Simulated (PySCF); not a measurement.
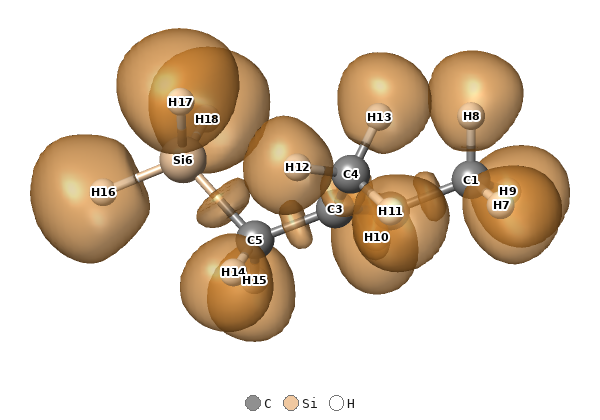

Figure 1: C5H12Si (SMILES C/C=C(\C)C[SiH3]). Isosurface of the ELF at 0.85 (orange), seen from one side. Core shells and regions of very low density are left out.

Geometry: PBE0-D3(BJ)/def2-SVP.

Theory: PBE0/pcSseg-1, SCF density, gas phase, non-relativistic (PySCF 2.14.0).

| atom | x (Å) | y (Å) | z (Å) |
| --- | --- | --- | --- |
| C | -2.6006 | -0.5480 | -0.1706 |
| C | -1.1830 | -0.5404 | -0.6547 |
| C | -0.2334 | 0.3015 | -0.2136 |
| C | -0.5369 | 1.3427 | 0.8316 |
| C | 1.1791 | 0.2348 | -0.7210 |
| Si | 2.3292 | -0.6679 | 0.4847 |
| H | -3.0795 | 0.4399 | -0.2808 |
| H | -2.6689 | -0.8095 | 0.9004 |
| H | -3.2131 | -1.2739 | -0.7230 |
| H | -0.9065 | -1.2736 | -1.4210 |
| H | -1.1774 | 2.1405 | 0.4178 |
| H | 0.3765 | 1.8202 | 1.2144 |
| H | -1.0779 | 0.9172 | 1.6916 |
| H | 1.5864 | 1.2470 | -0.8908 |
| H | 1.2306 | -0.2988 | -1.6842 |
| H | 3.7374 | -0.6604 | -0.0238 |
| H | 2.3132 | -0.0092 | 1.8279 |
| H | 1.8817 | -2.0847 | 0.6457 |

Describe the localisation domains.

The surface consists of four regions between bonded C–C atoms (shared pairs), one region between bonded C–Si atoms (shared pairs) and twelve regions around hydrogen nuclei.

Values along some short contacts:
C–C (1.34 Å): the ELF peaks at about 0.90 between the atoms (a short, multiple covalent bond). C–Si (1.90 Å): the ELF peaks at about 0.95 between the atoms; a shared electron pair.

Run time: the PBE0/pcSseg-1 NMR shielding run behind this (18 atoms in its input) took 61 s (wall time) on one thread of Intel Xeon at 2.5 GHz, with a peak memory of 0.82 GiB. The host was shared, so the time is rough.
